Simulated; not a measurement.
**CdAs: which structure is lowest**

2 trial structures of CdAs are relaxed, then compared.

Computed with an electronic-structure code (DFT PBE, scalar-relativistic, plane waves, PAW, unless a step's input says otherwise).

### Step 1. Starting point

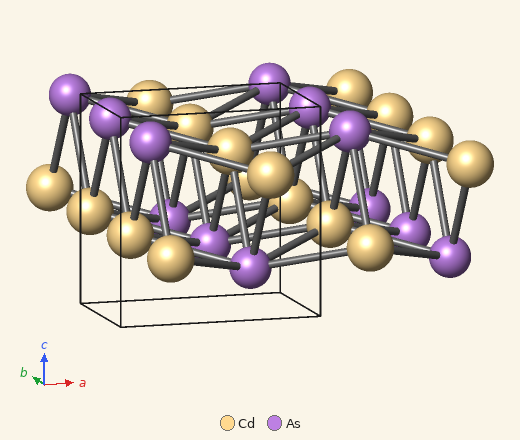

Start, viewed slightly off an axis; cadmium orange, arsenic purple. 2×3×1 cells are drawn. Atoms on the faces are drawn again on the opposite ones.

Coordinates:

```cif
data_structure
_symmetry_space_group_name_H-M 'Pmma'
_symmetry_Int_Tables_number 51
_cell_length_a 5.2249
_cell_length_b 3.4577
_cell_length_c 5.3347
_cell_angle_alpha 90.000
_cell_angle_beta 90.000
_cell_angle_gamma 90.000
_cell_volume 96.38
loop_
_atom_site_label
_atom_site_type_symbol
_atom_site_symmetry_multiplicity
_atom_site_Wyckoff_symbol
_atom_site_fract_x
_atom_site_fract_y
_atom_site_fract_z
_atom_site_occupancy
Cd1 Cd 2 e 0.75000 0.00000 0.68700 1
As1 As 2 f 0.75000 0.50000 0.18800 1
```

This is candidate A: AuCd (B19) type (Pmma, No. 51).

### Step 2. Quick check of gap, pressure and forces (candidate A)

Contents of input.yaml:

```yaml
crystal:
  lattice:
    - [5.2249020838, 0.0, 0.0]
    - [0.0, 3.4576557907, 0.0]
    - [0.0, 0.0, 5.3346689343]
  atoms:
    - { symbol: Cd, position: [0.75, 0.0, 0.687] }
    - { symbol: Cd, position: [0.25, 0.0, 0.313] }
    - { symbol: As, position: [0.75, 0.5, 0.188] }
    - { symbol: As, position: [0.25, 0.5, 0.812] }
basis:
  ecutwfc: 420
kpoints:
  mp_grid: { grid: [4, 6, 4] }
hamiltonian:
  xc: pbe
scf:
  occupations: { method: gaussian, width: 0.1 }
  lower_state_search: "off"
output:
  forces: true
  stress: true
  eigenvalues: true
```

On the command line:

```sh
$ dft run input.yaml --threads 1 --pin off --max-ram 2560MiB --backend cpu --events-out ev --progress --plain --runs-dir out
```

Log, cut to the lines that bear on the results:

```text
[...]
SCF converged after 7 iterations
Free energy (F): -26219.879462 eV
[...]
E sigma→0 (E₀):  -26219.868600 eV
Entropy (-TS):   -0.021724 eV (-5.431 meV/atom)
Fermi energy:    10.745677 eV
[...]
--- Forces (eV/Å), atoms counted from 1 ---
  atom   1  Cd    -0.00000000    -0.00000000     0.11323240
  atom   2  Cd     0.00000000     0.00000000    -0.11323240
  atom   3  As     0.00000000     0.00000000    -0.12448599
  atom   4  As    -0.00000000    -0.00000000     0.12448599
[...]
--- Stress (GPa, compression-positive) ---
       -4.312416      -0.000000       0.000000
       -0.000000      -6.091644       0.000000
        0.000000       0.000000      -6.087226
  P = ⅓ Tr σ = -5.4971 GPa (-54.971 kbar)
--- Band table (eV; the first three rows and the last of 36) ---
[...]
```

Run time: 3.1 s. Hardware: 1 thread of Intel Xeon 6975P-C (Granite Rapids), shared host; peak memory 0.45 GiB.

Read-out: pressure -5.5 GPa, largest force 0.12 eV/Å, gap on this mesh none (metal). With stress or forces this large, a rough relaxation on a coarse mesh goes ahead of the careful one.

### Step 3. A loose first relaxation (candidate A)

Changes to input.yaml since step 2:

```diff
@@ -23 +23,6 @@
   eigenvalues: true
+relax:
+  adjacent_minimum: "off"
+  f_tol: 0.04
+  max_steps: 70
+  cell: { stress_tol: 0.4 }
```

On the command line:

```sh
$ dft run input.yaml --threads 1 --pin off --max-ram 2560MiB --backend cpu --events-out ev --progress --plain --runs-dir out
```

Log:

```text
Warning: RAYON_NUM_THREADS=1 ignored (pool sized by the plan → 1); use --threads N
Engine: dft, x86_64-unknown-linux-gnu
Pseudopotentials: kind: paw
Pseudopotential: Cd, paw, valence charge 20, recommended cutoff 420 eV (normal), Cd.paw
Pseudopotential: As, paw, valence charge 15, recommended cutoff 420 eV (normal), As.paw
Functional definition: PBE
  parameter kappa = 0.804
  parameter beta = 0.06672455060314922
  exchange = pbe_x(kappa = kappa, mu = beta*pi^2/3)
  correlation = pbe_c(beta = beta)
Crystal: 4 atoms, lattice volume = 96.376 Å³
Basis set: ecut = 420 eV, 1883 PW (Γ), exchange–correlation on 72×48×72 points (8 copies of the dense FFT grid, shifted against one another)
Bands: 42, of which v1, the nominal top of the filled ones, is band 35 counted from 1 (34 counted from 0)
Symmetry: 8 space group operations
Space group: Pmma (ITA 51), of the structure as read, at distance tolerance 4.6e-5 Å
k-points: 36 of 96
Non-local potential: Cd, projectors of the file, l = 0: 3, l = 1: 2, l = 2: 2, l = 3: 1
Non-local potential: As, projectors of the file, l = 0: 2, l = 1: 2, l = 2: 3, l = 3: 1
PAW form: soft (Blöchl's): semilocal exchange-correlation on the pseudo side does not see the compensation charge
PAW one-centre angular grid: Cd, 590 points (default); XC on 64 Gauss nodes
PAW one-centre angular grid: As, 590 points (default); XC on 64 Gauss nodes
Initial density: superposition of atomic densities (neutral atoms: chi_scale 0, normalization atom), corrected by the library's trained network
Initial wavefunctions: pseudopotential atomic-orbital guess
Functional: x = pbe(κ = 0.804, μ = 0.2195149727645171), c = pbe(β = 0.06672455060314922)
SCF iter   1: F=—  HF=-26219.879524 eV  |F-HF|=—  |Δ(HF+E_count)|=         —  Δρ=1.84e-3  dr2=5.48e-3  ethr=1.77e-3  ⟨swp⟩=6.0  Hψ=5224  notcnv=0
preconditioner: auto → Kerker (q_TF=auto, 2.587 Å⁻¹)  [metal: Δε(μ)=0.022 eV  Ē_g=10.427 eV  σ=0.100 eV  W_gap=0.12  n_scr=30 (ndim 8)  ℏωp=22.1 eV  f_vac=0.000  D(μ)=4.39/eV (n_scr^D=38)]
SCF iter   2: F=—  HF=-26219.879637 eV  |F-HF|=—  |Δ(HF+E_count)|=   1.13e-4  Δρ=1.12e-3  dr2=2.03e-3  ethr=7.83e-6  ⟨swp⟩=1.8  Hψ=1870  notcnv=0  defer=1
SCF iter   3: F=—  HF=-26219.879445 eV  |F-HF|=—  |Δ(HF+E_count)|=   1.93e-4  Δρ=2.16e-4  dr2=1.02e-4  ethr=2.90e-6  ⟨swp⟩=2.0  Hψ=1901  notcnv=0  defer=1
SCF iter   4: F=—  HF=-26219.879427 eV  |F-HF|=—  |Δ(HF+E_count)|=   1.73e-5  Δρ=1.15e-4  dr2=2.37e-5  ethr=1.46e-7  ⟨swp⟩=2.0  Hψ=2410  notcnv=0  defer=1
SCF iter   5: F=—  HF=-26219.879462 eV  |F-HF|=—  |Δ(HF+E_count)|=   3.46e-5  Δρ=4.54e-5  dr2=3.08e-6  ethr=3.38e-8  ⟨swp⟩=2.0  Hψ=2413  notcnv=0  defer=1
SCF iter   6: F=—  HF=-26219.879462 eV  |F-HF|=—  |Δ(HF+E_count)|=   1.17e-7  Δρ=2.14e-5  dr2=4.40e-7  ethr=4.40e-9  ⟨swp⟩=2.0  Hψ=2421  notcnv=0  defer=1
SCF iter   7: F=-26219.879462 eV  HF=-26219.879462 eV  |F-HF|=1.88e-9  |Δ(HF+E_count)|=   2.25e-8  Δρ=6.30e-6  dr2=4.53e-8  ethr=1.43e-10  ⟨swp⟩=7.4  Hψ=5749  notcnv=0
SCF 1 converged in 7 iterations: F = -26219.879462 eV  dr2 = 4.53e-8
relax step   1: F+E_penalty+E_count = -26219.87946185 eV  Δ(F+E_penalty+E_count) = +0.000e0 eV  max|allowed force component| = 1.245e-1 eV/Å  Δτ_max = 0.0000 Å  P = -5.497 GPa  Ω = 96.376 Å³  (7 SCF iters, dr2 threshold 1.00e-7 eV, accepted)
Crystal: 4 atoms, lattice volume = 84.752 Å³
Basis set: ecut = 420 eV, 1647 PW (Γ), exchange–correlation on 72×48×72 points (8 copies of the dense FFT grid, shifted against one another)
Initial density: handed on by an earlier stage of this run
Initial wavefunctions: those handed on with the density
iter 1 solved again at ethr=4.77e-6 eV; its pass at ethr=3.10e-3 eV (dr2=3.34e-3 eV) is discarded
SCF iter   1: F=—  HF=-26220.098194 eV  |F-HF|=—  |Δ(HF+E_count)|=         —  Δρ=2.57e-3  dr2=3.60e-3  ethr=4.77e-6  ⟨swp⟩=2.1  Hψ=7883  notcnv=0
preconditioner: auto → Kerker (q_TF=auto, 2.643 Å⁻¹)  [metal: Δε(μ)=0.048 eV  Ē_g=11.020 eV  σ=0.100 eV  W_gap=0.26  n_scr=30 (ndim 8)  ℏωp=23.5 eV  f_vac=0.000  D(μ)=3.73/eV (n_scr^D=38)]
SCF iter   2: F=—  HF=-26220.097575 eV  |F-HF|=—  |Δ(HF+E_count)|=   6.18e-4  Δρ=1.45e-3  dr2=1.27e-3  ethr=4.77e-6  ⟨swp⟩=1.1  Hψ=1514  notcnv=0
SCF iter   3: F=—  HF=-26220.097374 eV  |F-HF|=—  |Δ(HF+E_count)|=   2.02e-4  Δρ=2.56e-4  dr2=6.33e-5  ethr=1.82e-6  ⟨swp⟩=2.0  Hψ=2047  notcnv=0
SCF iter   4: F=—  HF=-26220.097429 eV  |F-HF|=—  |Δ(HF+E_count)|=   5.59e-5  Δρ=9.02e-5  dr2=7.58e-6  ethr=9.04e-8  ⟨swp⟩=2.0  Hψ=2467  notcnv=0
SCF iter   5: F=—  HF=-26220.097425 eV  |F-HF|=—  |Δ(HF+E_count)|=   4.18e-6  Δρ=4.07e-5  dr2=1.56e-6  ethr=1.08e-8  ⟨swp⟩=2.0  Hψ=2491  notcnv=0
SCF iter   6: F=-26220.097425 eV  HF=-26220.097425 eV  |F-HF|=6.63e-8  |Δ(HF+E_count)|=   4.43e-8  Δρ=1.43e-5  dr2=1.67e-7  ethr=5.71e-10  ⟨swp⟩=5.2  Hψ=5881  notcnv=0
SCF 2 converged in 6 iterations: F = -26220.097425 eV  dr2 = 1.67e-7
relax step   2: F+E_penalty+E_count = -26220.09742516 eV  Δ(F+E_penalty+E_count) = -2.180e-1 eV  max|allowed force component| = 1.398e-1 eV/Å  Δτ_max = 0.0286 Å  P = +1.168 GPa  Ω = 84.752 Å³  energy of the carried Pulay correction = +3.053e-3 eV  (6 SCF iters, dr2 threshold 4.00e-7 eV, accepted)
Crystal: 4 atoms, lattice volume = 85.829 Å³
Basis set: ecut = 420 eV, 1667 PW (Γ), exchange–correlation on 72×48×72 points (8 copies of the dense FFT grid, shifted against one another)
iter 1 solved again at ethr=5.35e-6 eV; its pass at ethr=3.10e-3 eV (dr2=3.74e-3 eV) is discarded
SCF iter   1: F=—  HF=-26220.135137 eV  |F-HF|=—  |Δ(HF+E_count)|=         —  Δρ=2.15e-3  dr2=3.80e-3  ethr=5.35e-6  ⟨swp⟩=2.2  Hψ=7267  notcnv=0
preconditioner: auto → Kerker (q_TF=auto, 2.637 Å⁻¹)  [metal: Δε(μ)=0.068 eV  Ē_g=10.969 eV  σ=0.100 eV  W_gap=0.36  n_scr=30 (ndim 8)  ℏωp=23.4 eV  f_vac=0.000  D(μ)=2.25/eV (n_scr^D=10)]
SCF iter   2: F=—  HF=-26220.134403 eV  |F-HF|=—  |Δ(HF+E_count)|=   7.34e-4  Δρ=1.26e-3  dr2=1.41e-3  ethr=5.35e-6  ⟨swp⟩=1.0  Hψ=1512  notcnv=0
SCF iter   3: F=—  HF=-26220.134046 eV  |F-HF|=—  |Δ(HF+E_count)|=   3.58e-4  Δρ=2.16e-4  dr2=7.33e-5  ethr=2.02e-6  ⟨swp⟩=2.1  Hψ=2413  notcnv=0
SCF iter   4: F=—  HF=-26220.134075 eV  |F-HF|=—  |Δ(HF+E_count)|=   2.95e-5  Δρ=1.01e-4  dr2=1.62e-5  ethr=1.05e-7  ⟨swp⟩=2.0  Hψ=2486  notcnv=0
SCF iter   5: F=—  HF=-26220.134069 eV  |F-HF|=—  |Δ(HF+E_count)|=   5.98e-6  Δρ=2.93e-5  dr2=1.29e-6  ethr=2.32e-8  ⟨swp⟩=2.0  Hψ=2472  notcnv=0
SCF iter   6: F=-26220.134069 eV  HF=-26220.134069 eV  |F-HF|=9.61e-8  |Δ(HF+E_count)|=   6.13e-8  Δρ=1.33e-5  dr2=1.55e-7  ethr=5.71e-10  ⟨swp⟩=5.6  Hψ=6362  notcnv=0
SCF 3 converged in 6 iterations: F = -26220.134069 eV  dr2 = 1.55e-7
relax step   3: F+E_penalty+E_count = -26220.13406907 eV  Δ(F+E_penalty+E_count) = -3.664e-2 eV  max|allowed force component| = 2.309e-1 eV/Å  Δτ_max = 0.0380 Å  P = +0.372 GPa  Ω = 85.829 Å³  energy of the carried Pulay correction = +2.754e-3 eV  (6 SCF iters, dr2 threshold 4.00e-7 eV, accepted)
[... from here on, the SCF cycles and remarks between the steps are left out ...]
relax step   4: F+E_penalty+E_count = -26220.12955029 eV  Δ(F+E_penalty+E_count) = +4.519e-3 eV  max|allowed force component| = 3.223e-1 eV/Å  Δτ_max = 0.1817 Å  P = +0.783 GPa  Ω = 86.897 Å³  energy of the carried Pulay correction = +2.460e-3 eV  (7 SCF iters, dr2 threshold 4.00e-7 eV, rejected (line search))
relax step   5: F+E_penalty+E_count = -26220.17634744 eV  Δ(F+E_penalty+E_count) = -4.228e-2 eV  max|allowed force component| = 1.745e-1 eV/Å  Δτ_max = 0.0972 Å  P = -0.484 GPa  Ω = 87.271 Å³  energy of the carried Pulay correction = +2.358e-3 eV  (8 SCF iters, accepted)
relax step   6: F+E_penalty+E_count = -26220.20286197 eV  Δ(F+E_penalty+E_count) = -2.651e-2 eV  max|allowed force component| = 1.376e-1 eV/Å  Δτ_max = 0.0962 Å  P = -0.463 GPa  Ω = 87.798 Å³  energy of the carried Pulay correction = +2.215e-3 eV  (6 SCF iters, dr2 threshold 4.00e-7 eV, accepted)
relax step   7: F+E_penalty+E_count = -26220.27114764 eV  Δ(F+E_penalty+E_count) = -6.829e-2 eV  max|allowed force component| = 1.385e-1 eV/Å  Δτ_max = 0.1468 Å  P = -0.495 GPa  Ω = 88.722 Å³  energy of the carried Pulay correction = +1.967e-3 eV  (7 SCF iters, dr2 threshold 4.00e-7 eV, accepted)
relax step   8: F+E_penalty+E_count = -26220.24114555 eV  Δ(F+E_penalty+E_count) = +3.000e-2 eV  max|allowed force component| = 2.597e-1 eV/Å  Δτ_max = 0.1422 Å  P = +2.121 GPa  Ω = 86.860 Å³  energy of the carried Pulay correction = +2.470e-3 eV  (8 SCF iters, dr2 threshold 4.00e-7 eV, rejected (line search))
relax step   9: F+E_penalty+E_count = -26220.29539652 eV  Δ(F+E_penalty+E_count) = -2.425e-2 eV  max|allowed force component| = 8.687e-2 eV/Å  Δτ_max = 0.0430 Å  P = -0.251 GPa  Ω = 88.646 Å³  energy of the carried Pulay correction = +1.987e-3 eV  (9 SCF iters, accepted)
relax step  10: F+E_penalty+E_count = -26220.29150613 eV  Δ(F+E_penalty+E_count) = +3.890e-3 eV  max|allowed force component| = 1.459e-1 eV/Å  Δτ_max = 0.0970 Å  P = +0.359 GPa  Ω = 89.142 Å³  energy of the carried Pulay correction = +1.855e-3 eV  (7 SCF iters, dr2 threshold 4.00e-7 eV, rejected (line search))
relax step  11: F+E_penalty+E_count = -26220.30296302 eV  Δ(F+E_penalty+E_count) = -7.567e-3 eV  max|allowed force component| = 2.615e-2 eV/Å  Δτ_max = 0.0305 Å  P = +0.013 GPa  Ω = 88.785 Å³  energy of the carried Pulay correction = +1.950e-3 eV  (9 SCF iters, accepted)
Initial wavefunctions: pseudopotential atomic-orbital guess (no wavefunctions were taken with the density)
iter 1 solved again at ethr=2.71e-8 eV; its pass at ethr=3.10e-3 eV (dr2=1.90e-5 eV) is discarded
SCF iter   1: F=—  HF=-26220.300898 eV  |F-HF|=—  |Δ(HF+E_count)|=         —  Δρ=1.73e-4  dr2=4.46e-6  ethr=2.71e-8  ⟨swp⟩=3.0  Hψ=8856  notcnv=0
preconditioner: auto → Kerker (q_TF=auto, 2.622 Å⁻¹)  [metal: Δε(μ)=0.009 eV  Ē_g=10.868 eV  σ=0.100 eV  W_gap=0.05  n_scr=30 (ndim 8)  ℏωp=23.0 eV  f_vac=0.000  D(μ)=1.57/eV (n_scr^D=8)]
SCF iter   2: F=—  HF=-26220.300951 eV  |F-HF|=—  |Δ(HF+E_count)|=   5.31e-5  Δρ=8.57e-5  dr2=1.32e-6  ethr=6.36e-9  ⟨swp⟩=2.0  Hψ=2520  notcnv=0
SCF iter   3: F=—  HF=-26220.300952 eV  |F-HF|=—  |Δ(HF+E_count)|=   1.07e-6  Δρ=2.71e-5  dr2=2.06e-7  ethr=1.88e-9  ⟨swp⟩=2.9  Hψ=2806  notcnv=0
SCF iter   4: F=—  HF=-26220.300952 eV  |F-HF|=—  |Δ(HF+E_count)|=   5.63e-8  Δρ=4.13e-6  dr2=8.80e-9  ethr=2.95e-10  ⟨swp⟩=2.0  Hψ=2459  notcnv=0
SCF iter   5: F=-26220.300952 eV  HF=-26220.300952 eV  |F-HF|=1.24e-10  |Δ(HF+E_count)|=   4.21e-9  Δρ=1.59e-6  dr2=1.59e-9  ethr=3.66e-12  ⟨swp⟩=4.0  Hψ=5131  notcnv=0
SCF 12 converged in 5 iterations: F = -26220.300952 eV  dr2 = 1.59e-9
relax step  12: F+E_penalty+E_count = -26220.30095229 eV  Δ(F+E_penalty+E_count) = +2.011e-3 eV  max|allowed force component| = 2.593e-2 eV/Å  Δτ_max = 0.0000 Å  P = +0.011 GPa  Ω = 88.785 Å³  stress off target by 2.53e-1 GPa  SCF on the basis re-selected at this cell (its energy is not comparable with the rows above)  (5 SCF iters)
basis re-selected at this cell: Δ(F+E_penalty+E_count) = +2.011e-3 eV, ΔP = -0.001 GPa vs the last step (what re-selecting the basis moved, of the pressure what is left beyond the Pulay correction that the steps carried, after the strain that the cell walked since its last selection, with what the two solves' SCF thresholds leave and, on support functions, any second-order correction that the steps lacked; it is no measure of the basis error at this ecutwfc). This SCF's stress stands 2.53e-1 GPa from its target on what of the cell is left free (relax.cell.stress_tol is 4.00e-1 GPa) and its largest allowed force component is 2.59e-2 eV/Å (relax.f_tol is 4.00e-2 eV/Å): within both
SCF converged after 5 iterations
Free energy (F): -26220.300952 eV
Harris-Foulkes:  -26220.300952 eV  (|F-HF|=1.24e-10)
Internal energy: -26220.293093 eV  (E = F + TS)
E sigma→0 (E₀):  -26220.297023 eV
Entropy (-TS):   -0.007859 eV (-1.965 meV/atom)
Fermi energy:    12.105059 eV
--- Per-component energies (eV) ---
  E_band       = -1299.511945
  E_kinetic    = 1212.778766
  E_local      = -9365.913774  (includes V_loc(G=0)·N_el)
  E_nonlocal   = -1277.156012
  E_hartree    = 4671.534824
  E_xc         = -511.451075
  E_vxc        = -600.990485  (∫ρ·V_xc dr)
  E_paw        = -11833.549498  (= ΣΔE_a)
  E_vpaw       = -611.302603  (= ΣTr[D̂ρ^β])
  E_aug_tail   = 0.000042  (compensation charges beyond the density's cutoff)
  E_ewald      = -9116.536365
  E_smearing   = -0.007859  (= −TS)
  E_closure    = 0.000000  (closes the sum)
  Σ components = -26220.300952   (vs F -26220.300952, Δ=0.00e0)
--- Forces (eV/Å), atoms counted from 1 ---
  atom   1  Cd     0.00000000    -0.00000000     0.00851448
  atom   2  Cd    -0.00000000     0.00000000    -0.00851448
  atom   3  As    -0.00000000     0.00000000    -0.02593227
  atom   4  As     0.00000000    -0.00000000     0.02593227
  max |Σ_I F_I| component: 3.47e-18 eV/Å
--- Stress (GPa, compression-positive) ---
        0.179311       0.000000      -0.000000
        0.000000       0.107521       0.000000
       -0.000000       0.000000      -0.252722
  P = ⅓ Tr σ = 0.0114 GPa (0.114 kbar)
--- Band table (eV; the first three rows and the last of 36) ---
  k-point 0: bands = ["-90.7082", "-90.7058", "-51.7991", "-51.7692", "-51.7615", "-51.7584", "-51.7492", "-51.7421", "-23.9974", "-23.9767", "-23.9674", "-23.9608", "-23.9596", "-23.9517", "-23.9352", "-23.9331", "-23.9326", "-23.9318", "-0.9167", "1.7901", "2.8924", "3.0457", "3.2152", "3.3452", "3.4228", "3.4697", "3.5446", "3.5892", "3.7086", "4.1631", "6.9738", "7.6430", "7.9730", "11.0456", "12.4020", "13.2690", "13.7408", "14.4409", "14.8476", "17.7183", "21.1343", "21.1623"]
  k-point 1: bands = ["-90.7082", "-90.7058", "-51.7991", "-51.7692", "-51.7615", "-51.7584", "-51.7492", "-51.7422", "-23.9974", "-23.9767", "-23.9674", "-23.9608", "-23.9596", "-23.9517", "-23.9352", "-23.9331", "-23.9326", "-23.9318", "-0.7873", "1.9017", "2.9069", "3.0731", "3.2139", "3.3476", "3.3515", "3.4689", "3.4948", "3.5239", "3.7062", "3.8643", "6.0190", "7.2997", "10.0078", "10.8557", "11.9639", "12.6166", "14.8943", "14.9344", "16.5447", "17.2661", "19.4753", "19.9950"]
  k-point 2: bands = ["-90.7082", "-90.7058", "-51.7991", "-51.7692", "-51.7614", "-51.7584", "-51.7492", "-51.7422", "-23.9973", "-23.9767", "-23.9674", "-23.9608", "-23.9596", "-23.9517", "-23.9352", "-23.9331", "-23.9326", "-23.9317", "-0.6399", "2.0270", "2.9465", "3.1149", "3.1291", "3.2267", "3.3501", "3.3916", "3.4738", "3.4976", "3.6395", "3.7039", "5.4427", "7.7047", "9.6709", "10.9921", "12.8676", "13.9292", "14.3323", "14.9070", "17.5119", "18.0158", "18.4673", "19.2339"]
  k-point 35: bands = ["-90.7067", "-90.7067", "-51.7857", "-51.7857", "-51.7675", "-51.7675", "-51.7430", "-51.7430", "-23.9895", "-23.9895", "-23.9715", "-23.9715", "-23.9448", "-23.9448", "-23.9349", "-23.9349", "-23.9273", "-23.9273", "1.2497", "1.2497", "2.9917", "2.9917", "3.3283", "3.3283", "3.5335", "3.5335", "3.8466", "3.8466", "3.8804", "3.8804", "7.9659", "7.9659", "8.6257", "8.6257", "10.3571", "10.3571", "13.7410", "13.7410", "16.7277", "16.7277", "18.8614", "18.8614"]
--- Relaxed structure (11 steps of the walk, 8 accepted, 1 SCFs on fresh bases) ---
  F+E_penalty+E_count = -26220.30095229 eV   max|allowed force component| = 2.593e-2 eV/Å   (the final SCF, on the basis selected at the relaxed cell)
  cell:  # Å, volume = 88.7849 Å³
    - [5.161885476163161, 3.1824690004277395e-32, 1.322455684045744e-17]
    - [2.0188989449683215e-32, 3.3360842492880316, -2.2077168319078047e-32]
    - [1.35023836648368e-17, -3.4061916835641547e-32, 5.155772100082247]
  atoms:
    - { symbol: Cd, position: [0.7499999999999999, -2.9155705954787988e-34, 0.6388076379460691] }
    - { symbol: Cd, position: [0.24999999999999997, 3.2811048193895748e-34, 0.3611923620539311] }
    - { symbol: As, position: [0.7499999999999999, 0.49999999999999994, 0.10395706378363759] }
    - { symbol: As, position: [0.24999999999999997, 0.49999999999999994, 0.8960429362163628] }
```

Wall time 44 s (1 thread of Intel Xeon 6975P-C (Granite Rapids), shared host); peak memory 0.46 GiB.

Relaxation path:

| step | energy from step 1 (eV/cell) | largest force component (eV/Å) | pressure (GPa) | volume (Å³) |
| --- | --- | --- | --- | --- |
| 1 | 0.0000 | 0.1245 | -5.50 | 96.38 |
| 2 | -0.2180 | 0.1398 | 1.17 | 84.75 |
| 3 | -0.2546 | 0.2309 | 0.37 | 85.83 |
| 4 | -0.2501 | 0.3223 | 0.78 | 86.90 |
| 5 | -0.2969 | 0.1745 | -0.48 | 87.27 |
| 6 | -0.3234 | 0.1376 | -0.46 | 87.80 |
| 7 | -0.3917 | 0.1385 | -0.49 | 88.72 |
| 8 | -0.3617 | 0.2597 | 2.12 | 86.86 |
| 9 | -0.4159 | 0.0869 | -0.25 | 88.65 |
| 10 | -0.4120 | 0.1459 | 0.36 | 89.14 |
| 11 | -0.4235 | 0.0261 | 0.01 | 88.78 |
| 12 | -0.4215 | 0.0259 | 0.01 | 88.78 |

Step 1 is the start. Step 12 repeats the geometry before it on a plane-wave basis chosen anew for that cell, so its energy need not be comparable with the rows above. Steps 4, 8, 10 were tried and not accepted.

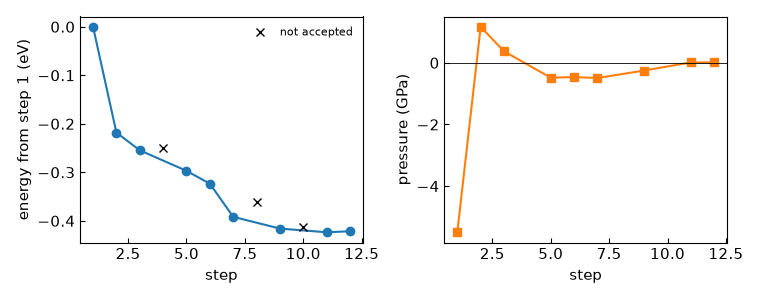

Energy and pressure along the relaxation.

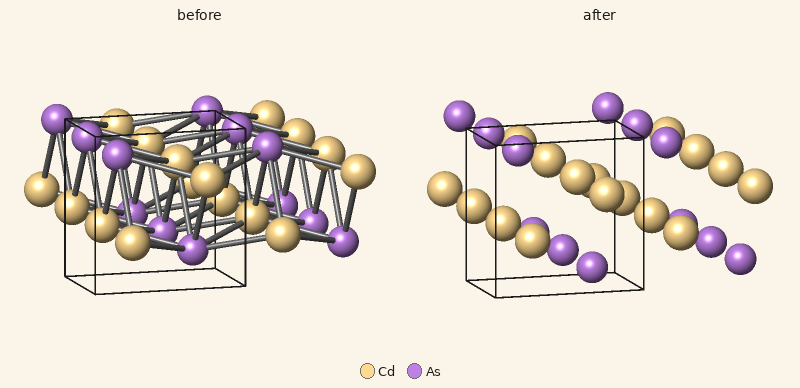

The structure before (left) and after (right) the relaxation, drawn at the same scale.

|  | before | after | change |
| --- | --- | --- | --- |
| a (Å) | 5.225 | 5.162 | -1.2 % |
| b (Å) | 3.458 | 3.336 | -3.5 % |
| c (Å) | 5.335 | 5.156 | -3.4 % |
| volume (Å³/atom) | 24.09 | 22.20 | -7.9 % |
| shortest distance (Å) | 3.174 | 2.795 | -12.0 % |
| space group (0.01 Å) | Pmma | Pmma | same |

The run keeps the 8 symmetry operations of the start, so it could not have lowered the symmetry.

(Continued in part 2 of 3.)
